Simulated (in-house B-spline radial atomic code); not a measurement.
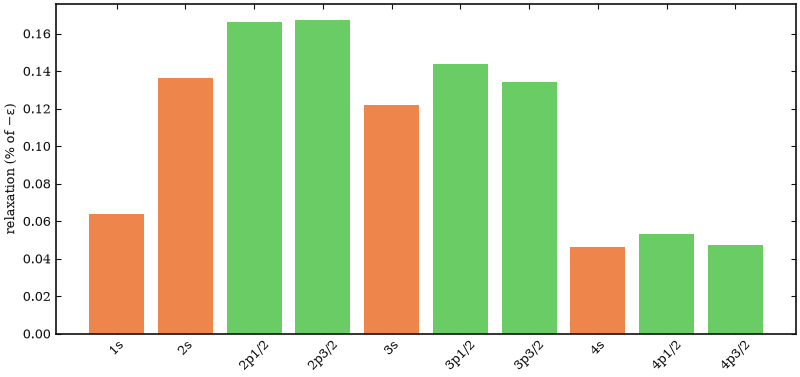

System: the actinium ion Ac⁴⁶⁺, configuration [Kr] 4d7 (open shells shared over both j by 2j + 1). Method: Dirac-Hartree-Fock, average of configuration, Fermi nucleus, basis-set limit; computed with an in-house B-spline radial code. One electron is taken from each of the shells shown in turn, and the ion is relaxed; bars are coloured by l. The plot shows the relaxation energy, Koopmans' value −ε less the difference of self-consistent energies, as a share of −ε.

Q: Read the relaxation energies.

A: Among the shells shown the largest bar is that of 2p3/2. 1s: −ε = 109.7 keV, relaxed 109.6 keV, relaxation 70.2 eV (0.064 %); 2s: −ε = 22.19 keV, relaxed 22.16 keV, relaxation 30.3 eV (0.14 %); 2p1/2: −ε = 21.42 keV, relaxed 21.39 keV, relaxation 35.6 eV (0.17 %); 2p3/2: −ε = 18.17 keV, relaxed 18.14 keV, relaxation 30.4 eV (0.17 %); 3s: −ε = 7196 eV, relaxed 7187 eV, relaxation 8.79 eV (0.12 %); 3p1/2: −ε = 6855 eV, relaxed 6845 eV, relaxation 9.86 eV (0.14 %); 3p3/2: −ε = 6088 eV, relaxed 6080 eV, relaxation 8.16 eV (0.13 %); 4s: −ε = 3189 eV, relaxed 3188 eV, relaxation 1.48 eV (0.046 %).

Time and hardware: 11 timed runs behind this took 0.59 to 0.83 s of wall time each (median 0.79 s), on one thread (processor not recorded).
